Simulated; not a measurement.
# AlN: what the fields show

Input

```
crystal:
  lattice:
    - [3.1301972936, 0.0, 0.0]
    - [-1.5650986468, 2.7108303751, 0.0]
    - [0.0, 0.0, 5.043044134]
  atoms:
    - { symbol: Al, position: [0.3333333333, 0.6666666667, 0.0002300017] }
    - { symbol: Al, position: [0.6666666667, 0.3333333333, 0.5002300017] }
    - { symbol: "N", position: [0.3333333333, 0.6666666667, 0.3817699983] }
    - { symbol: "N", position: [0.6666666667, 0.3333333333, 0.8817699983] }
scf:
  occupations: { method: fixed }
output:
  forces: true
  stress: true
  polarization: { axes: [b3] }
  write_density: true
  write_potential: true
  elf: true
  volumetric_format: npy
hamiltonian:
  xc: pbe
basis:
  ecutwfc: 560
kpoints:
  mp_grid: { grid: [8, 8, 5] }
relax:
  f_tol: 0.003
  max_steps: 60
```

Launched as:

```sh
dft run input.yaml --threads 8 --pin off --max-ram 16384MiB --backend cpu --events-out ev --progress --plain --runs-dir out
```

Below, planes, directions and counts refer to the conventional cell (a = 3.13 Å, b = 3.13 Å, c = 5.04 Å, α = 90.00°, β = 90.00°, γ = 120.00°).

The fields are those of the relaxed geometry.

Space group P6₃mc; a generated structure, not necessarily the stable one.

All numbers below come from DFT PBE, scalar-relativistic, plane waves, PAW.

The density is the valence pseudo-density of a PAW calculation; it isn't the true density close to the nuclei.

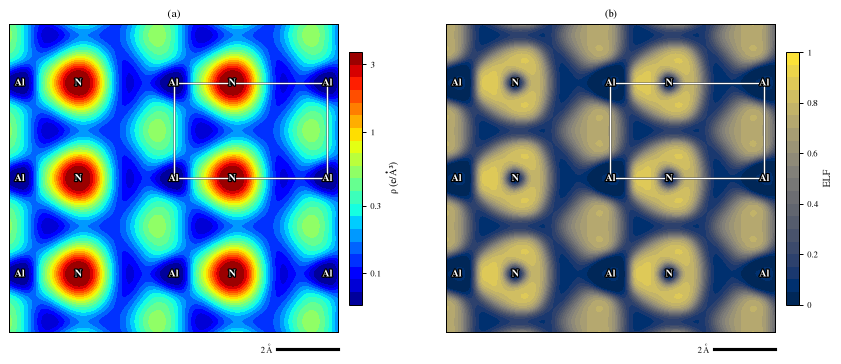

Figure 1. (a) valence pseudo-density; (b) ELF on the (11̄0) plane of the conventional cell.

> Interpret the plot.

The section cuts through Al and N sites.
Atoms just off the plane (Al, 0.9 Å away and N, 0.9 Å away) can leave unmarked features too.
Al–N (1.92 Å): the density is about 0.65 e/Å³ at the midpoint; the ELF peaks at about 0.90 in the valence shell of N, 0.8 Å from its nucleus, and is about 0.85 at the midpoint.
Between the atoms the lowest density in this plane is 0.07 e/Å³.

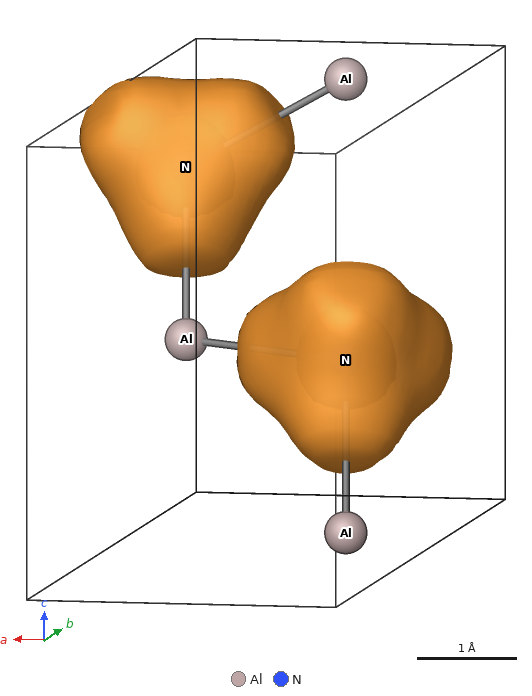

Figure 2. Isosurface of the ELF at 0.75 (orange), seen at an oblique angle. Core shells and regions of very low density are left out. Sticks mark near contacts.

> What do the ELF domains correspond to?

The ELF exceeds this value in two regions on N in which the atom's valence shell and bonds are merged, counted in one cell of 4 atoms. Any copies at cell faces, edges or corners count once. Profiles from the grid: Al–N (1.90 Å): the ELF peaks at about 0.90 between the atoms, as expected for a polar covalent bond.

> Does the calculation make it a metal, or give it a gap?

It is gapped, with a Kohn–Sham gap of 4.0 eV on the k-point mesh (the band edges may lie off the mesh, which would make the gap smaller).

The PBE relaxation behind this (4 atoms in its input) took 2.7 s of wall time on 8 threads of AMD EPYC 7R43 (Zen 3), with a peak memory of 0.48 GiB. The host was shared, and the program was a development build.
